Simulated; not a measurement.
# Single-point calculation, with input and output: KSc

- system: KSc (P2₁3, 8 atoms in the cell)
- method: DFT, r2SCAN, plane waves, PAW, no spin polarisation

The structure was made by swapping elements on the sites of another compound; it need not be a known phase. Figures and captions count atoms from 1; the log counts them from 0 in places.

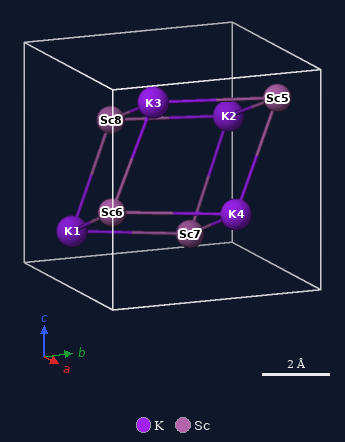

*The structure as given in the input (ball-and-stick view of the cell of the calculation, seen slightly off an axis; atoms are numbered from 1 in the order of the input).*

Key numbers:

```json
{"quantity": "outcome", "value": "converged"}
{"quantity": "space group (tolerance 0.01 Å)", "value": "P2₁3 (198)"}
{"quantity": "electrons treated", "value": "80"}
{"quantity": "free energy", "value": "−14723.5708 eV"}
{"quantity": "Fermi energy", "value": "4.894 eV"}
{"quantity": "gap on the k-point mesh", "value": "none (metallic)"}
{"quantity": "pressure", "value": "0.00 GPa"}
{"quantity": "largest force (length of the vector)", "value": "0.001 eV/Å"}
{"quantity": "hardware", "value": "1 thread of Intel Xeon (Sapphire Rapids), 192 GiB of memory available, shared host"}
{"quantity": "wall time", "value": "69 s"}
{"quantity": "peak memory", "value": "1.1 GiB"}
```

Remarks:

Settings chosen away from the usual ones: scf.lower_state_search set to standard.

The input:
```yaml
crystal:
  lattice:
    - [6.8028367551, 0.0, 0.0]
    - [0.0, 6.8028367551, 0.0]
    - [0.0, 0.0, 6.8028367551]
  atoms:
    - { symbol: K, position: [0.1616054569, 0.1616054569, 0.1616054569] }
    - { symbol: K, position: [0.3383945431, 0.8383945431, 0.6616054569] }
    - { symbol: K, position: [0.6616054569, 0.3383945431, 0.8383945431] }
    - { symbol: K, position: [0.8383945431, 0.6616054569, 0.3383945431] }
    - { symbol: Sc, position: [0.8534221388, 0.8534221388, 0.8534221388] }
    - { symbol: Sc, position: [0.6465778612, 0.1465778612, 0.3534221388] }
    - { symbol: Sc, position: [0.3534221388, 0.6465778612, 0.1465778612] }
    - { symbol: Sc, position: [0.1465778612, 0.3534221388, 0.6465778612] }
basis:
  ecutwfc: 500
kpoints:
  mp_grid: { grid: [6, 6, 6] }
hamiltonian:
  xc: r2scan
scf:
  occupations: { method: gaussian, width: 0.1 }
  lower_state_search: standard
output:
  forces: true
  eigenvalues: true
  stress: true
```

Launched with:
```bash
dft run input.yaml --threads 1 --pin off --max-ram 2560MiB --backend cpu --events-out ev --progress --plain --runs-dir out
```

Output:
```
Engine: dft, x86_64-unknown-linux-gnu
Pseudopotentials: kind: paw
Pseudopotential: K, paw, valence charge 9, recommended cutoff 500 eV (meta_gga), K.paw
Pseudopotential: Sc, paw, valence charge 11, recommended cutoff 500 eV (meta_gga), Sc.paw
Functional definition: r2SCAN
  parameter k0 = 0.174
  parameter k1 = 0.065
  parameter a1 = 4.9479
  exchange = r2scan_x(k0 = k0, k1 = k1, a1 = a1)
  correlation = r2scan_c
Crystal: 8 atoms, lattice volume = 314.826 Å³
Basis set: ecut = 500 eV, 8025 PW (Γ), exchange–correlation on 200×200×200 points (64 copies of the dense FFT grid, shifted against one another)
Bands: 48, of which v1, the nominal top of the filled ones, is band 40 counted from 1 (39 counted from 0)
Symmetry: 12 space group operations
Space group: P213 (ITA 198), of the structure as read, at distance tolerance 6.8e-5 Å
k-points: 24 of 216 (time reversal used)
Non-local potential: K, projectors of the file, l = 0: 3, l = 1: 2, l = 2: 2
Non-local potential: Sc, projectors of the file, l = 0: 3, l = 1: 2, l = 2: 3, l = 3: 1
PAW form: soft (Blöchl's): semilocal exchange-correlation on the pseudo side does not see the compensation charge
PAW frozen core: K, regenerated for the run's functional (the file was generated under x = pbe(κ = 0.804, μ = 0.2195149727645171), c = pbe(β = 0.06672455060314922))
PAW frozen core: Sc, regenerated for the run's functional (the file was generated under x = pbe(κ = 0.804, μ = 0.2195149727645171), c = pbe(β = 0.06672455060314922))
PAW one-centre angular grid: K, 302 points (default); XC on 160 Gauss nodes
PAW one-centre angular grid: Sc, 590 points (default); XC on 160 Gauss nodes
Initial density: superposition of atomic densities (neutral atoms: chi_scale 0, normalization atom), corrected by the library's trained network
Initial wavefunctions: pseudopotential atomic-orbital guess
Functional: x = r2scan, c = r2scan; τ floored in thin density (d = 2e-4 eV/Å³)
SCF iter   1: F=-14723.260780 eV  HF=-14723.585047 eV  |F-HF|=3.24e-1  |Δ(HF+E_count)|=         —  Δρ=1.03e-2  dr2=4.92e-1  dr2_τ=1.24e-2  ethr=1.77e-3  ⟨swp⟩=9.6  Hψ=5807  notcnv=0
preconditioner: auto → Kerker (q_TF=auto, 2.171 Å⁻¹)  [metal: Δε(μ)=0.073 eV  Ē_g=1.567 eV  σ=0.100 eV  W_gap=0.38  n_scr=56 (ndim 8)  ℏωp=8.4 eV  f_vac=0.000  D(μ)=13.05/eV (n_scr^D=92)]
SCF iter   2: F=-14723.563046 eV  HF=-14723.558103 eV  |F-HF|=4.94e-3  |Δ(HF+E_count)|=   2.69e-2  Δρ=3.21e-3  dr2=3.40e-2  dr2_τ=6.37e-3  ethr=6.15e-4  ⟨swp⟩=4.2  Hψ=2799  notcnv=0
SCF iter   3: F=-14723.567516 eV  HF=-14723.565429 eV  |F-HF|=2.09e-3  |Δ(HF+E_count)|=   7.33e-3  Δρ=2.01e-3  dr2=1.57e-2  dr2_τ=3.92e-4  ethr=4.25e-5  ⟨swp⟩=1.5  Hψ=1271  notcnv=0
SCF iter   4: F=-14723.571058 eV  HF=-14723.570800 eV  |F-HF|=2.58e-4  |Δ(HF+E_count)|=   5.37e-3  Δρ=4.40e-4  dr2=9.36e-4  dr2_τ=1.57e-5  ethr=1.96e-5  ⟨swp⟩=2.1  Hψ=1536  notcnv=0
SCF iter   5: F=-14723.571323 eV  HF=-14723.571290 eV  |F-HF|=3.32e-5  |Δ(HF+E_count)|=   4.90e-4  Δρ=1.20e-4  dr2=6.57e-5  dr2_τ=4.46e-6  ethr=1.17e-6  ⟨swp⟩=3.2  Hψ=2285  notcnv=0
SCF iter   6: F=-14723.570778 eV  HF=-14723.570772 eV  |F-HF|=6.22e-6  |Δ(HF+E_count)|=   5.19e-4  Δρ=4.67e-5  dr2=1.13e-5  dr2_τ=7.63e-7  ethr=8.21e-8  ⟨swp⟩=3.0  Hψ=2144  notcnv=0
SCF iter   7: F=-14723.570782 eV  HF=-14723.570781 eV  |F-HF|=6.95e-7  |Δ(HF+E_count)|=   9.73e-6  Δρ=1.36e-5  dr2=7.32e-7  dr2_τ=2.60e-8  ethr=1.41e-8  ⟨swp⟩=2.1  Hψ=1931  notcnv=0
SCF iter   8: F=-14723.570782 eV  HF=-14723.570782 eV  |F-HF|=2.33e-9  |Δ(HF+E_count)|=   1.10e-6  Δρ=6.57e-6  dr2=2.75e-7  dr2_τ=5.54e-9  ethr=1.25e-10  ⟨swp⟩=13.0  Hψ=5706  notcnv=0
SCF iter   9: F=-14723.570783 eV  HF=-14723.570783 eV  |F-HF|=1.40e-9  |Δ(HF+E_count)|=   1.29e-7  Δρ=3.17e-6  dr2=7.86e-8  dr2_τ=9.76e-10  ethr=1.25e-10  ⟨swp⟩=3.2  Hψ=3894  notcnv=0
SCF 1 converged in 9 iterations: F = -14723.570783 eV  dr2 = 7.86e-8
  greatest PAW one-centre occupation: 0.998 electrons in one spin orbital (limit 2), on the Sc atom at site 6 (counted from 0), in its partial waves of l = 0
SCF converged after 9 iterations
Free energy (F): -14723.570783 eV
Harris-Foulkes:  -14723.570783 eV  (|F-HF|=1.40e-9)
Internal energy: -14723.498007 eV  (E = F + TS)
E sigma→0 (E₀):  -14723.534395 eV
Entropy (-TS):   -0.072775 eV (-9.097 meV/atom)
Fermi energy:    4.893808 eV
--- Per-component energies (eV) ---
  E_band       = -1405.250418
  E_kinetic    = 2040.058791
  E_local      = -6614.872176  (includes V_loc(G=0)·N_el)
  E_nonlocal   = 386.393467
  E_hartree    = 2291.114299
  E_xc         = -922.497741
  E_vxc        = -1291.592468  (∫ρ·V_xc dr)
  E_paw        = -7008.803188  (= ΣΔE_a)
  E_vpaw       = -588.413590  (= ΣTr[D̂ρ^β])
  E_aug_tail   = 0.000011  (compensation charges beyond the density's cutoff)
  E_vtau       = 80.935190  (kinetic-family band-sum trace: ∫τ·v_τ [+ j·A + Jᵃ·Aᵃ] dr)
  E_ewald      = -4893.152763
  E_core_change = -1.738708  (= ΣΔE_core)
  E_smearing   = -0.072775  (= −TS)
  E_closure    = -0.000000  (closes the sum)
  Σ components = -14723.570783   (vs F -14723.570783, Δ=0.00e0)
--- Forces (eV/Å), atoms counted from 1 ---
  atom   1  K      0.00073385     0.00073385     0.00073385
  atom   2  K     -0.00073385    -0.00073385     0.00073385
  atom   3  K      0.00073385    -0.00073385    -0.00073385
  atom   4  K     -0.00073385     0.00073385    -0.00073385
  atom   5  Sc    -0.00059726    -0.00059726    -0.00059726
  atom   6  Sc     0.00059726     0.00059726    -0.00059726
  atom   7  Sc    -0.00059726     0.00059726     0.00059726
  atom   8  Sc     0.00059726    -0.00059726     0.00059726
  max |Σ_I F_I| component: 1.86e-17 eV/Å
--- Stress (GPa, compression-positive) ---
        0.004328       0.000000      -0.000000
        0.000000       0.004328       0.000000
       -0.000000      -0.000000       0.004328
  P = ⅓ Tr σ = 0.0043 GPa (0.043 kbar)
--- Band table (eV; the first three rows and the last of 24) ---
  k-point 0: bands = ["-48.1645", "-48.1632", "-48.1632", "-48.1632", "-27.4118", "-27.3997", "-27.3997", "-27.3997", "-25.8146", "-25.8146", "-25.8146", "-25.8071", "-25.7511", "-25.7511", "-25.7511", "-25.7438", "-25.7438", "-25.7407", "-25.7407", "-25.7407", "-10.2335", "-10.2335", "-10.2335", "-10.2035", "-10.2035", "-10.2035", "-10.1630", "-10.1630", "-10.1335", "-10.1287", "-10.1287", "-10.1287", "1.1451", "3.9854", "3.9854", "3.9854", "4.7320", "4.7320", "4.7320", "4.8231", "4.8231", "4.8231", "5.3299", "5.3299", "5.3299", "5.3621", "5.4304", "5.4304"]
  k-point 1: bands = ["-48.1644", "-48.1634", "-48.1632", "-48.1631", "-27.4113", "-27.4019", "-27.3995", "-27.3984", "-25.8153", "-25.8148", "-25.8135", "-25.8075", "-25.7525", "-25.7516", "-25.7490", "-25.7437", "-25.7433", "-25.7412", "-25.7411", "-25.7405", "-10.2415", "-10.2356", "-10.2231", "-10.2163", "-10.2086", "-10.1847", "-10.1618", "-10.1588", "-10.1398", "-10.1301", "-10.1294", "-10.1286", "1.2579", "3.4306", "4.0341", "4.2146", "4.6193", "4.7188", "4.7377", "4.7871", "4.9591", "5.0088", "5.1727", "5.2790", "5.3412", "5.4479", "5.4756", "5.5436"]
  k-point 2: bands = ["-48.1642", "-48.1637", "-48.1632", "-48.1631", "-27.4098", "-27.4047", "-27.3989", "-27.3980", "-25.8154", "-25.8150", "-25.8119", "-25.8086", "-25.7532", "-25.7525", "-25.7465", "-25.7433", "-25.7423", "-25.7421", "-25.7419", "-25.7407", "-10.2443", "-10.2400", "-10.2291", "-10.2187", "-10.2015", "-10.1671", "-10.1656", "-10.1528", "-10.1452", "-10.1329", "-10.1325", "-10.1319", "1.5861", "2.7434", "4.1365", "4.2421", "4.6254", "4.7020", "4.7122", "4.7965", "5.0116", "5.0168", "5.1905", "5.2532", "5.4087", "5.5189", "5.5880", "5.6123"]
  k-point 23: bands = ["-48.1635", "-48.1635", "-48.1635", "-48.1635", "-27.4033", "-27.4033", "-27.4033", "-27.4033", "-25.8125", "-25.8125", "-25.8125", "-25.8125", "-25.7496", "-25.7496", "-25.7496", "-25.7496", "-25.7405", "-25.7405", "-25.7405", "-25.7405", "-10.2482", "-10.2482", "-10.2482", "-10.2482", "-10.1602", "-10.1602", "-10.1602", "-10.1602", "-10.1354", "-10.1354", "-10.1354", "-10.1354", "3.2967", "3.2967", "3.2967", "3.2967", "4.2162", "4.2162", "4.2162", "4.2162", "5.0779", "5.0779", "5.0779", "5.0779", "5.5594", "5.5594", "5.5594", "5.5594"]
```
